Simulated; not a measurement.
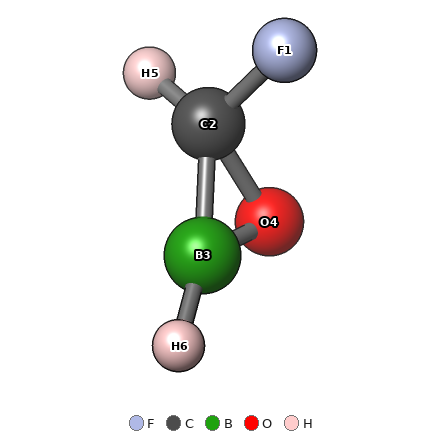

The system is CH₂BFO (SMILES FC1BO1) with the probe Ag+; the picture shows it without the atoms that are moved over the map. The probe is moved over a plane parallel to the molecule's main plane, 3.70 Å above it. Coordinates scanned: (1) x of the probe's Ag atom; (2) y of the probe's Ag atom. Nothing is relaxed (molecule and probe rigid). Grid: 11 × 9 points. All energies are given in kJ/mol relative to the lowest grid point. Theory: RKS B3LYP-D4/def2-SVP.

Range: x of the probe's Ag atom from −3.20 to 3.20 Å; y of the probe's Ag atom from −2.56 to 2.56 Å.

Question: Predict the map.

Answer: The lowest grid point is at x of the probe's Ag atom = 1.28 Å, y of the probe's Ag atom = −0.64 Å [nearest 1 F at 3.52 Å]. It is the only kind of minimum in the scanned range. The highest grid point, x of the probe's Ag atom = −3.20 Å, y of the probe's Ag atom = 2.56 Å [nearest 1 H at 3.61 Å], lies 33.6 kJ/mol above the lowest. Fitted over the points near the minimum, the curvatures are about 0.045 and 0.12 eV/Å² along the soft and the stiff direction.

```tsv
y of the probe's Ag atom ↓, x of the probe's Ag atom →	−3.20	−2.56	−1.92	−1.28	−0.64	0.00	0.64	1.28	1.92	2.56	3.20
2.56	33.6	31.7	30.7	31.0	31.7	31.5	30.0	27.9	26.2	25.5	25.8
1.92	30.7	27.6	25.8	25.9	26.8	26.4	24.3	21.7	20.2	20.3	21.7
1.28	28.2	24.3	21.7	21.1	21.4	20.3	17.3	14.2	13.1	14.5	17.5
0.64	26.9	22.5	19.0	17.1	15.8	13.5	9.9	6.8	6.6	9.5	14.0
0.00	26.6	22.0	17.4	13.6	10.5	7.2	3.8	1.6	2.5	6.6	12.1
−0.64	26.5	21.8	16.2	10.7	6.2	3.0	0.8	0.0	1.9	6.5	11.9
−1.28	26.4	21.6	15.2	9.1	4.5	2.1	1.3	1.9	4.3	8.4	13.1
−1.92	25.6	20.6	14.9	9.5	5.9	4.4	4.6	5.9	8.3	11.6	15.4
−2.56	25.0	20.8	16.3	12.2	9.6	8.7	9.3	10.7	12.8	15.4	18.2
```

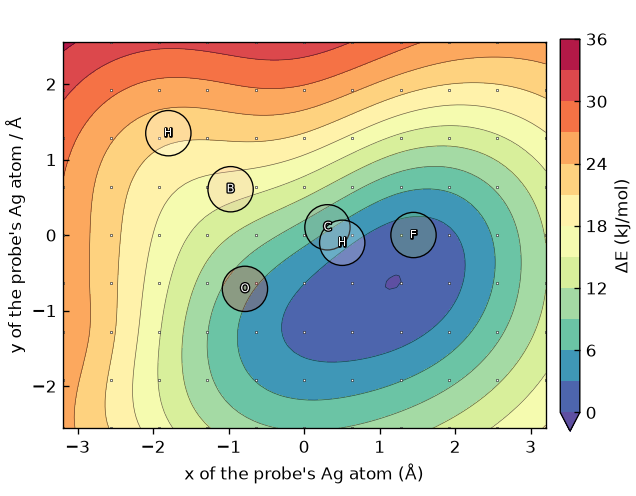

The picture shows filled contours, dots at the grid points, labelled circles for the molecule's atoms, projected on the plane. Between grid points the surface is interpolated.

The whole map (99 points run) took 11 min on 1 thread of Arm Neoverse V1, on a shared host.
